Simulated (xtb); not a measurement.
**BH₃S₂: frequency calculation**

BH₃S₂, SMILES SBS, computed with GFN1-xTB (xtb 6.7.1 later snapshot).

The geometry was optimised with GFN1-xTB.

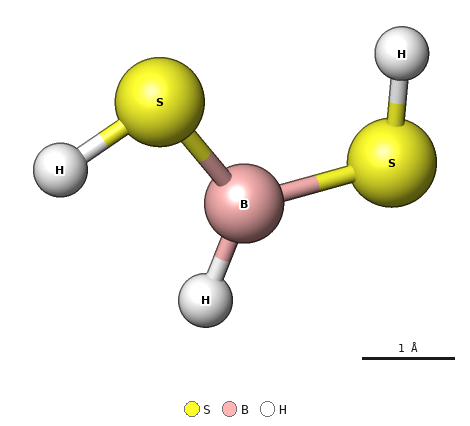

*The structure as given in the input (ball-and-stick view, seen at a tilt).*

Bond lengths as drawn: B–H 1.19 Å, B–S 1.77 to 1.78 Å and H–S 1.32 Å.

The input (input.xyz):
```
6
BH3S2
S     -0.81791    -0.58576    -1.50805
B      0.09462    -0.47331     0.00892
S      0.32562     1.10091     0.81423
H     -1.12570     0.69162    -1.66134
H      0.53286    -1.48560     0.44688
H      1.03259     0.68814     1.85326
```

File xcontrol:
```
$chrg 0
$spin 0
$hess
   sccacc=0.005
$end
```

Machine: 1 thread of Arm Neoverse V2, 24 GiB of memory available, shared host.

Run as:
```bash
xtb input.xyz --gfn 1 --hess -I xcontrol | tee xtb.out
```

Log:
```
* xtb version 6.7.1
   ID    Z sym.   atoms
    1   16 S      1, 3
    2    5 B      2
    3    1 H      4-6

           -------------------------------------------------
          |                Calculation Setup                |
           -------------------------------------------------

          program call               : xtb input.xyz --gfn 1 --hess -I xcontrol
          coordinate file            : input.xyz
          omp threads                :                     1

           -------------------------------------------------
          |                 G F N 1 - x T B                 |
           -------------------------------------------------

      * Hamiltonian:
        H0-scaling (s, p, d)           1.850000    2.250000    2.000000
        zeta-weighting                 0.000000
      * Dispersion:
        s8                             2.400000
        a1                             0.630000
        a2                             5.000000
        s9                             0.000000
      * Repulsion:
        kExp                           1.500000
        rExp                           1.000000
      * Coulomb:
        alpha                          2.000000
        third order                    atomic
        anisotropic                    false
      * Halogen bond correction:
        rad-scale                      1.300000
        damping                        0.440000

          ...................................................
          :                      SETUP                      :
          :.................................................:
          :  # basis functions                  30          :
          :  # atomic orbitals                  28          :
          :  # shells                           14          :
          :  # electrons                        18          :
          :  # halogen bonds                     0          :
          :  max. iterations                   250          :
          :  Hamiltonian                  GFN1-xTB          :
          :  restarted?                      false          :
          :  GBSA solvation                  false          :
          :  PC potential                    false          :
          :  electronic temp.          300.0000000     K    :
          :  accuracy                    1.0000000          :
          :  -> integral cutoff          0.2500000E+02      :
          :  -> integral neglect         0.1000000E-07      :
          :  -> SCF convergence          0.1000000E-05 Eh   :
          :  -> wf. convergence          0.2000000E-04 e    :
          :  Broyden damping             0.4000000          :
          :  net charge                          0          :
          :  unpaired electrons                  0          :
          ...................................................

 iter      E             dE          RMSdq      gap      omega  full diag
   1    -10.5129589 -0.105130E+02  0.590E+00    5.32       0.0  T
   2    -10.5246895 -0.117307E-01  0.348E+00    4.94       1.0  T
   3    -10.5250627 -0.373163E-03  0.818E-01    4.72       1.0  T
   4    -10.5253254 -0.262650E-03  0.409E-01    5.01       1.0  T
   5    -10.5257401 -0.414747E-03  0.288E-01    4.77       1.0  T
   6    -10.5260344 -0.294311E-03  0.790E-03    4.86       5.2  T
   7    -10.5260344  0.650942E-07  0.991E-03    4.86       4.1  T
   8    -10.5260347 -0.369158E-06  0.480E-04    4.86      85.0  T
   9    -10.5260347 -0.338625E-09  0.306E-04    4.86     133.4  T
  10    -10.5260347 -0.353083E-09  0.997E-05    4.86     409.6  T
  11    -10.5260347 -0.352127E-10  0.618E-06    4.86    6607.1  T

   *** convergence criteria satisfied after 11 iterations ***

         #    Occupation            Energy/Eh            Energy/eV
      -------------------------------------------------------------
         1        2.0000           -0.8566655             -23.3111
       ...           ...                  ...                  ...
         3        2.0000           -0.5670750             -15.4309
         4        2.0000           -0.5390841             -14.6692
         5        2.0000           -0.5134261             -13.9710
         6        2.0000           -0.4542027             -12.3595
         7        2.0000           -0.4467384             -12.1564
         8        2.0000           -0.4451016             -12.1118
         9        2.0000           -0.4071651             -11.0795 (HOMO)
        10                         -0.2285841              -6.2201 (LUMO)
        11                         -0.1565350              -4.2595
        12                         -0.1385137              -3.7691
        13                         -0.1118371              -3.0432
        14                         -0.0882073              -2.4002
       ...                                ...                  ...
        28                          0.6096135              16.5884
      -------------------------------------------------------------
                  HL-Gap            0.1785810 Eh            4.8594 eV
             Fermi-level           -0.3178746 Eh           -8.6498 eV

 SCC (total)                   0 d,  0 h,  0 min,  0.004 sec
 SCC setup                      ...        0 min,  0.000 sec (  1.428%)
 Dispersion                     ...        0 min,  0.000 sec (  1.077%)
 classical contributions        ...        0 min,  0.000 sec (  0.119%)
 integral evaluation            ...        0 min,  0.001 sec ( 22.635%)
 iterations                     ...        0 min,  0.001 sec ( 39.076%)
 molecular gradient             ...        0 min,  0.001 sec ( 32.860%)
 printout                       ...        0 min,  0.000 sec (  2.573%)

         :::::::::::::::::::::::::::::::::::::::::::::::::::::
         ::                     SUMMARY                     ::
         :::::::::::::::::::::::::::::::::::::::::::::::::::::
         :: total energy             -10.459962184997 Eh    ::
         :: gradient norm              0.000023747892 Eh/a0 ::
         :: HOMO-LUMO gap              4.859436572176 eV    ::
         ::.................................................::
         :: SCC energy               -10.526034720157 Eh    ::
         :: -> electrostatic           0.009806238766 Eh    ::
         :: repulsion energy           0.067949166860 Eh    ::
         :: dispersion energy         -0.001876631700 Eh    ::
         :: halogen bond corr.         0.000000000000 Eh    ::
         :: add. restraining           0.000000000000 Eh    ::
         :: total charge              -0.000000000000 e     ::
         :::::::::::::::::::::::::::::::::::::::::::::::::::::

           -------------------------------------------------
          |                Numerical Hessian                |
           -------------------------------------------------
step length          :   0.00500
SCC accuracy         :   0.00500
Hessian scale factor :   1.00000
frozen atoms in %    :   0.00000    0
RMS gradient         :   0.00002
estimated CPU  time      0.00 min

writing file <hessian>, containing the non-mass-weighted Hessian matrix in atomic units (Eₕ/Bohr²).

 projected vibrational frequencies (cm⁻¹)
eigval :       -0.00    -0.00     0.00     0.00     0.00     0.00
eigval :      221.84   382.12   414.36   684.31   756.37   801.84
eigval :      906.02   960.51  1135.67  2539.90  2649.06  2651.69
           -------------------------------------------------
          |                Property Printout                |
           -------------------------------------------------

    * Orbital Energies and Occupations

         #    Occupation            Energy/Eh            Energy/eV
      -------------------------------------------------------------
         1        2.0000           -0.8566655             -23.3111
         2        2.0000           -0.8559905             -23.2927
         3        2.0000           -0.5670749             -15.4309
         4        2.0000           -0.5390841             -14.6692
         5        2.0000           -0.5134261             -13.9710
         6        2.0000           -0.4542027             -12.3595
         7        2.0000           -0.4467384             -12.1564
         8        2.0000           -0.4451016             -12.1118
         9        2.0000           -0.4071652             -11.0795 (HOMO)
        10                         -0.2285841              -6.2201 (LUMO)
        11                         -0.1565350              -4.2595
        12                         -0.1385137              -3.7691
        13                         -0.1118371              -3.0432
        14                         -0.0882073              -2.4002
        15                         -0.0646609              -1.7595
        16                         -0.0551993              -1.5020
        17                         -0.0527220              -1.4346
        18                         -0.0273190              -0.7434
        19                         -0.0248993              -0.6775
        20                         -0.0232039              -0.6314
       ...                                ...                  ...
        28                          0.6096135              16.5884
      -------------------------------------------------------------
                  HL-Gap            0.1785811 Eh            4.8594 eV
             Fermi-level           -0.3178746 Eh           -8.6498 eV

  Mulliken/CM5 charges         n(s)   n(p)   n(d)
     1     -0.20133 -0.21237   1.900  4.312 -0.011
     2      0.24127  0.00932   0.969  1.790  0.000
     3     -0.21578 -0.22892   1.902  4.323 -0.010
     4      0.13456  0.20941   0.865  0.000  0.000
     5     -0.09136  0.01635   1.091  0.000  0.000
     6      0.13265  0.20622   0.867  0.000  0.000

Wiberg/Mayer (AO) data.
largest (>0.10) Wiberg bond orders for each atom

 ---------------------------------------------------------------------------
     #   Z sym  total        # sym  WBO       # sym  WBO       # sym  WBO
 ---------------------------------------------------------------------------
     1  16      2.297 --     2      1.253     4      0.964
     2   5      3.446 --     1      1.253     3      1.225     5      0.955
     3  16      2.276 --     2      1.225     6      0.967
     4   1      0.991 --     1      0.964
     5   1      0.994 --     2      0.955
     6   1      0.995 --     3      0.967
 ---------------------------------------------------------------------------

Topologies differ in total number of bonds
Writing topology from bond orders to xtbtopo.mol

 dipole moment from electron density (au)
     X       Y       Z
   0.1543   0.2361   0.3156  total (Debye):    1.076

           -------------------------------------------------
          |               Frequency Printout                |
           -------------------------------------------------
 projected vibrational frequencies (cm⁻¹)
eigval :       -0.00    -0.00     0.00     0.00     0.00     0.00
eigval :      221.84   382.12   414.36   684.31   756.37   801.84
eigval :      906.02   960.51  1135.67  2539.90  2649.06  2651.69
 reduced masses (amu)
    1:      4.88    2:      9.08    3:     12.65    4:     12.31    5:     11.34    6:      2.87
    7:      5.93    8:      1.07    9:      1.37   10:      2.92   11:      1.23   12:      1.04
   13:      2.10   14:      1.51   15:      1.85   16:      1.09   17:      1.04   18:      1.04
 IR intensities (km·mol⁻¹)
    1:      0.15    2:      0.10    3:      0.11    4:      0.05    5:      0.13    6:      0.05
    7:      5.47    8:     35.62    9:     37.79   10:      8.45   11:     17.79   12:     10.01
   13:     40.70   14:      4.21   15:    218.82   16:    132.77   17:     83.71   18:    323.24
 Raman intensities (Ä⁴*amu⁻¹)
    1:      0.00    2:      0.00    3:      0.00    4:      0.00    5:      0.00    6:      0.00
    7:      0.00    8:      0.00    9:      0.00   10:      0.00   11:      0.00   12:      0.00
   13:      0.00   14:      0.00   15:      0.00   16:      0.00   17:      0.00   18:      0.00
Molecule has the following symmetry elements: (sigma)
It seems to be the Cs point group
 output can be read by thermo (or use thermo option).
 writing <g98.out> molden fake output.
 recommended (thermochemical) frequency scaling factor: 1.0
           -------------------------------------------------
          |             Thermodynamic Functions             |
           -------------------------------------------------

cs  symmetry found (for desy threshold:  0.10E+00) used in thermo

          ...................................................
          :                      SETUP                      :
          :.................................................:
          :  # frequencies                          12      :
          :  # imaginary freq.                       0      :
          :  linear?                             false      :
          :  only rotor calc.                    false      :
          :  symmetry                               cs      :
          :  rotational number                       1      :
          :  scaling factor                  1.0000000      :
          :  rotor cutoff                   50.0000000 cm⁻¹ :
          :  imag. cutoff                  -20.0000000 cm⁻¹ :
          :.................................................:

    mode    ω/cm⁻¹     T·S(HO)/kcal·mol⁻¹    T·S(FR)/kcal·mol⁻¹   T·S(vib)
   ------------------------------------------------------------------------
       1    221.84    -0.57962 ( 99.74%)    -0.61498 (  0.26%)    -0.57971
   ------------------------------------------------------------------------

   temp. (K)  partition function   enthalpy   heat capacity  entropy
                                   cal/mol     cal/K/mol   cal/K/mol   J/K/mol
 298.15  VIB   2.34                  976.733      8.154      4.964
         ROT  0.469E+05              888.727      2.981     24.354
         INT  0.110E+06             1865.461     11.135     29.318
         TR   0.211E+26             1481.212      4.968     38.976
         TOT                        3346.6730    16.1028    68.2944   285.7436

       T/K    H(0)-H(T)+PV         H(T)/Eh          T*S/Eh         G(T)/Eh
   ------------------------------------------------------------------------
    298.15    0.533326E-02    0.374638E-01    0.324489E-01    0.501494E-02
   ------------------------------------------------------------------------

         :::::::::::::::::::::::::::::::::::::::::::::::::::::
         ::                  THERMODYNAMIC                  ::
         :::::::::::::::::::::::::::::::::::::::::::::::::::::
         :: total free energy         -10.454947242277 Eh   ::
         ::.................................................::
         :: total energy              -10.459962184997 Eh   ::
         :: zero point energy           0.032130531693 Eh   ::
         :: G(RRHO) w/o ZPVE           -0.027115588973 Eh   ::
         :: G(RRHO) contrib.            0.005014942720 Eh   ::
         :::::::::::::::::::::::::::::::::::::::::::::::::::::

           -------------------------------------------------
          | TOTAL ENERGY              -10.459962184997 Eh   |
          | TOTAL ENTHALPY            -10.422498390429 Eh   |
          | TOTAL FREE ENERGY         -10.454947242277 Eh   |
          | GRADIENT NORM               0.000023747932 Eh/α |
          | HOMO-LUMO GAP               4.859438580406 eV   |
           -------------------------------------------------

------------------------------------------------------------------------
------------------------------------------------------------------------
 total:
 *  cpu-time:     0 d,  0 h,  0 min,  0.107 sec
 * ratio c/w:     1.000 speedup
 SCF:
 *  cpu-time:     0 d,  0 h,  0 min,  0.004 sec
 * ratio c/w:     1.000 speedup
 analytical hessian:
 *  cpu-time:     0 d,  0 h,  0 min,  0.099 sec
 * ratio c/w:     1.000 speedup
```

File vibspectrum:
```
$vibrational spectrum
#  mode     symmetry     wave number   IR intensity    selection rules
#                         cm**(-1)      (km*mol⁻¹)        IR
     1                      -0.00         0.00000          -
     2                      -0.00         0.00000          -
     3                       0.00         0.00000          -
     4                       0.00         0.00000          -
     5                       0.00         0.00000          -
     6                       0.00         0.00000          -
     7        a            221.84         5.47129         YES
     8        a            382.12        35.61803         YES
     9        a            414.36        37.79487         YES
    10        a            684.31         8.44955         YES
    11        a            756.37        17.78638         YES
    12        a            801.84        10.01020         YES
    13        a            906.02        40.69588         YES
    14        a            960.51         4.21117         YES
    15        a           1135.67       218.82344         YES
    16        a           2539.90       132.77489         YES
    17        a           2649.06        83.70711         YES
    18        a           2651.69       323.24091         YES
$end
```

Standard error:
```
normal termination of xtb
```

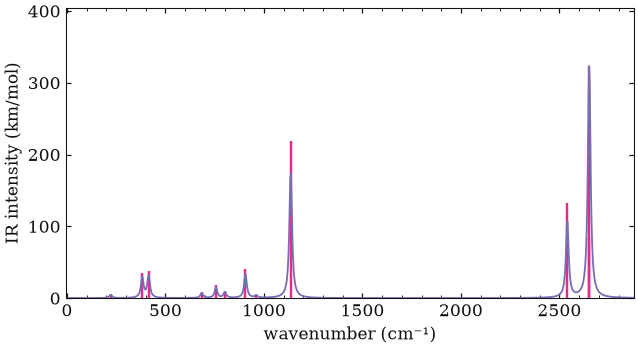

*Harmonic infrared spectrum, unscaled: sticks (degenerate modes added up, dark ones marked on the axis) with a Lorentzian envelope of 16 cm⁻¹ full width, scaled to the tallest stick.*

12 modes from 222 to 2652 cm⁻¹, none imaginary. The strongest line is at 2652 cm⁻¹ (323 km/mol). All modes, in cm⁻¹ (km/mol): 222 (5.5), 382 (36), 414 (38), 684 (8.4), 756 (17.8), 802 (10.0), 906 (41), 961 (4.2), 1136 (219), 2540 (133), 2649 (84), 2652 (323).

Results in brief:

| quantity | value |
| --- | --- |
| outcome | converged |
| electrons treated | 18 |
| total energy | −10.459962 hartree |
| dispersion energy | −0.001877 hartree |
| basis functions | 30 |
| HOMO | −11.08 eV |
| LUMO | −6.22 eV |
| zero-point energy | 0.032131 hartree |
| dipole moment | 1.08 D |
| wavenumbers, lowest and highest | 222 and 2652 cm⁻¹ |
| peak memory | 0.075 GiB |
